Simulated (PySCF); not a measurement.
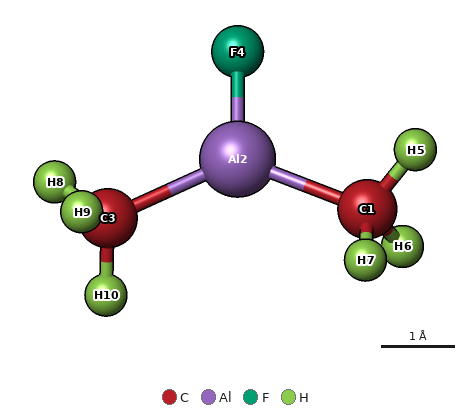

Fig. 1: The starting structure (ball-and-stick view, seen at a tilt; atoms are numbered from 1 in the order of the input). Sticks mark near contacts.

## Run report: C2H6AlF, geometry relaxation

System: C2H6AlF, SMILES [CH3][Al]([CH3])[F].
Method: PBE0-D3(BJ)/def2-SVPD geometry optimisation, gas phase (PySCF 2.14.0).

Input
```
{"job": {"xc": "PBE0", "basis": "def2-SVPD", "d3": "d3bj", "grid": 2, "kind": "geom"}, "charge": 0, "multiplicity": 1}
C     -0.287865     1.788621    -0.139287
Al    -0.327348    -0.094620     0.499386
C      0.545453    -1.715868    -0.252594
F     -1.225632    -0.352670     1.870830
H     -0.331988     2.482426     0.706257
H     -1.148607     2.021279    -0.773088
H      0.604122     2.029681    -0.720488
H      0.091563    -2.619925     0.165612
H      1.612164    -1.758866    -0.016706
H      0.468140    -1.780058    -1.339921
```

The first line tells a small driver script what to run in PySCF; the rest is the geometry in Å.

Run on 1 CPU thread, shared host.

Launched with:
```bash
OMP_NUM_THREADS=1 python <driver script> task.json out
```

What the program printed
```
step   0  E = -421.67965323  max force = 0.019904
step   1  E = -421.68132771  max force = 0.002753
step   2  E = -421.68151383  max force = 0.001586
step   3  E = -421.68160083  max force = 0.001159
step   4  E = -421.68162129  max force = 0.000463
step   5  E = -421.68162329  max force = 0.000171
optimisation converged
```

Trajectory as extended XYZ (Å, eV, eV/Å), 6 frames, from step=0 to step=5
```
10
Properties=species:S:1:pos:R:3:forces:R:3 step=0 energy=-11474.48782
C    -0.2879    1.7886   -0.1393    0.0288  -0.7133   0.2940
Al   -0.3273   -0.0946    0.4994    0.6696   0.1987  -1.0235
C     0.5454   -1.7159   -0.2526   -0.4075   0.5784   0.3163
F    -1.2256   -0.3527    1.8708   -0.4559  -0.1249   0.6780
H    -0.3320    2.4824    0.7063   -0.0126   0.1027   0.2106
H    -1.1486    2.0213   -0.7731   -0.2540  -0.0119  -0.1672
H     0.6041    2.0297   -0.7205    0.2799   0.0142  -0.1781
H     0.0916   -2.6199    0.1656   -0.1116  -0.1505   0.1076
H     1.6122   -1.7589   -0.0167    0.3036   0.0584   0.0952
H     0.4681   -1.7801   -1.3399   -0.0403   0.0483  -0.3329
10
Properties=species:S:1:pos:R:3:forces:R:3 step=1 energy=-11474.53339
C     0.0476    1.7370    0.0845   -0.1124   0.0896  -0.0118
Al   -0.3623   -0.1075    0.5413   -0.0167  -0.0016   0.0444
C     0.2113   -1.6663   -0.4685    0.0694  -0.1181   0.0843
F    -1.2912   -0.3714    1.9336    0.0825   0.0262  -0.1416
H     0.0977    2.4039    0.9586   -0.0039  -0.0326   0.0117
H    -0.7705    2.1213   -0.5523    0.0421   0.0320   0.0098
H     0.9756    1.8599   -0.4954   -0.0046  -0.0703   0.0119
H    -0.2872   -2.5928   -0.1459   -0.0062   0.0157  -0.0007
H     1.2941   -1.8099   -0.2976   -0.0262  -0.0207  -0.0356
H     0.0850   -1.5740   -1.5590   -0.0240   0.0798   0.0276
10
Properties=species:S:1:pos:R:3:forces:R:3 step=2 energy=-11474.53845
C     0.0415    1.7473    0.0855   -0.0777   0.0376  -0.0497
Al   -0.3511   -0.1045    0.5266   -0.0218  -0.0063   0.0389
C     0.2151   -1.6781   -0.4641    0.0816  -0.0444   0.0537
F    -1.2813   -0.3670    1.9133    0.0117   0.0056  -0.0307
H     0.0888    2.4021    0.9685    0.0075  -0.0313   0.0174
H    -0.7712    2.1410   -0.5511    0.0290   0.0198   0.0044
H     0.9730    1.8689   -0.4881    0.0155  -0.0215   0.0019
H    -0.2923   -2.5976   -0.1363   -0.0164   0.0227   0.0005
H     1.2970   -1.8322   -0.3025   -0.0121  -0.0194  -0.0291
H     0.0805   -1.5796   -1.5524   -0.0172   0.0372  -0.0074
10
Properties=species:S:1:pos:R:3:forces:R:3 step=3 energy=-11474.54082
C     0.0355    1.7496    0.0821   -0.0330  -0.0061  -0.0469
Al   -0.3486   -0.1040    0.5248   -0.0003  -0.0017  -0.0035
C     0.2218   -1.6813   -0.4586    0.0596   0.0128   0.0230
F    -1.2826   -0.3653    1.9061   -0.0264  -0.0054   0.0306
H     0.0854    2.3932    0.9727    0.0118  -0.0043   0.0151
H    -0.7684    2.1561   -0.5560    0.0103   0.0089   0.0037
H     0.9726    1.8628   -0.4844    0.0128   0.0045   0.0060
H    -0.2952   -2.5952   -0.1323   -0.0165   0.0005  -0.0043
H     1.3031   -1.8469   -0.3104   -0.0058  -0.0111  -0.0122
H     0.0765   -1.5687   -1.5446   -0.0125   0.0020  -0.0115
10
Properties=species:S:1:pos:R:3:forces:R:3 step=4 energy=-11474.54137
C     0.0326    1.7486    0.0791   -0.0069  -0.0162  -0.0144
Al   -0.3505   -0.1046    0.5276    0.0083   0.0014  -0.0181
C     0.2264   -1.6804   -0.4556    0.0201   0.0195   0.0100
F    -1.2884   -0.3654    1.9067   -0.0205  -0.0040   0.0238
H     0.0863    2.3877    0.9731    0.0064   0.0047   0.0037
H    -0.7655    2.1632   -0.5599    0.0004   0.0031   0.0028
H     0.9737    1.8561   -0.4826    0.0055   0.0065   0.0043
H    -0.2959   -2.5928   -0.1333   -0.0058  -0.0046  -0.0054
H     1.3071   -1.8526   -0.3153   -0.0020  -0.0039  -0.0015
H     0.0742   -1.5595   -1.5404   -0.0056  -0.0066  -0.0051
10
Properties=species:S:1:pos:R:3:forces:R:3 step=5 energy=-11474.54143
C     0.0326    1.7476    0.0785    0.0010  -0.0075   0.0000
Al   -0.3520   -0.1050    0.5288    0.0036   0.0007  -0.0088
C     0.2275   -1.6795   -0.4551    0.0031   0.0077   0.0040
F    -1.2922   -0.3655    1.9071   -0.0079  -0.0007   0.0054
H     0.0881    2.3864    0.9729    0.0020   0.0027  -0.0002
H    -0.7643    2.1648   -0.5603   -0.0006   0.0013   0.0015
H     0.9747    1.8540   -0.4819    0.0011   0.0023   0.0013
H    -0.2961   -2.5921   -0.1349   -0.0007  -0.0024  -0.0027
H     1.3080   -1.8533   -0.3162   -0.0004  -0.0010   0.0004
H     0.0737   -1.5573   -1.5397   -0.0011  -0.0032  -0.0010
```

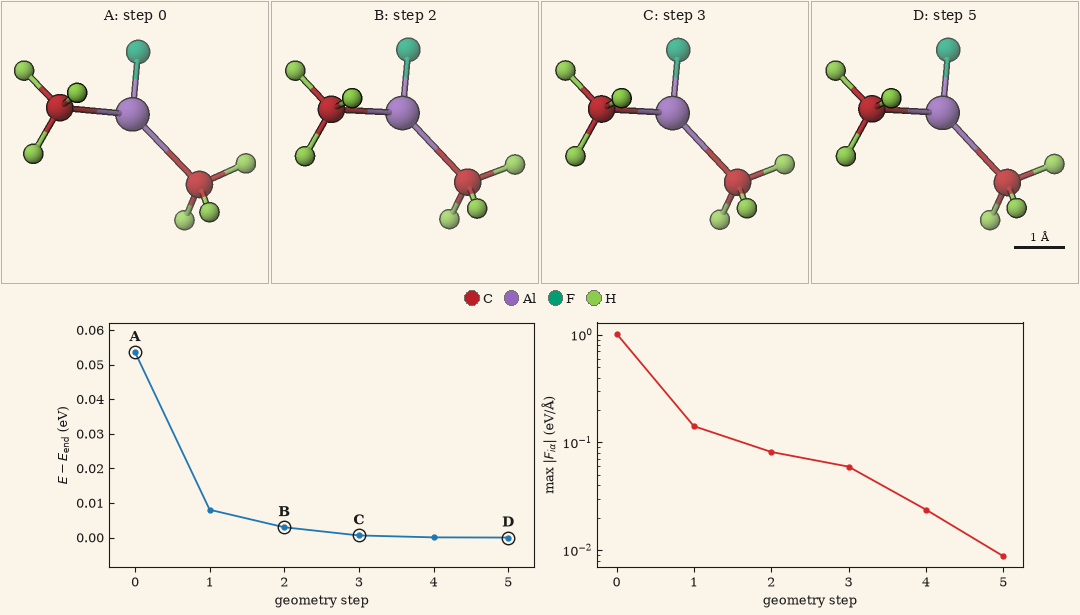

Fig. 2: Frames of the relaxation (ball-and-stick view, seen at a tilt) above the curves, on which the letters mark them (steps are counted from 0).

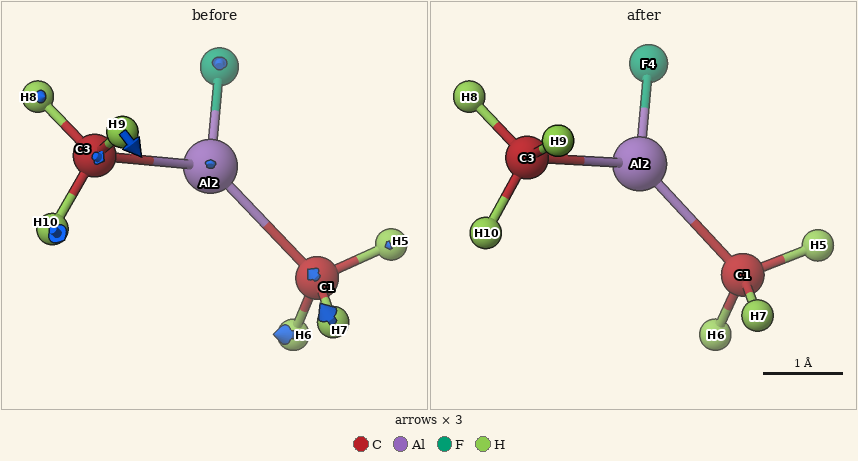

Fig. 3: Before (left) and after (right) the relaxation, at one scale (ball-and-stick view, seen at a tilt). The blue arrows give the displacements, magnified 3 times. The energy falls by 0.054 eV in 5 geometry steps. Largest force component: 1 eV/Å at the start, 0.0088 eV/Å at the end. The atom that moves furthest after the best rigid fit is H9 (0.14 Å). Largest moves by element: H 0.14 Å, F 0.07 Å, C 0.07 Å, Al 0.04 Å. Among the contacts that change: Al2–C3 1.989 → 1.945 Å, Al2–F4 1.660 → 1.689 Å, C1–H5 1.095 → 1.101 Å. Among the angles that change: C1–Al2–C3 129.9° → 126.5°, Al2–C3–H8 110.3° → 112.5°. (Atoms are counted from 1 in the order of the input.)

Key numbers

- outcome: converged
- total energy: −421.681623 hartree
- dipole moment: 2.18 D
- point group: C1
- wall time: 35 s
- peak memory: 0.56 GiB

Hardware used: one thread of Arm Neoverse V1. The machine was shared with other jobs.
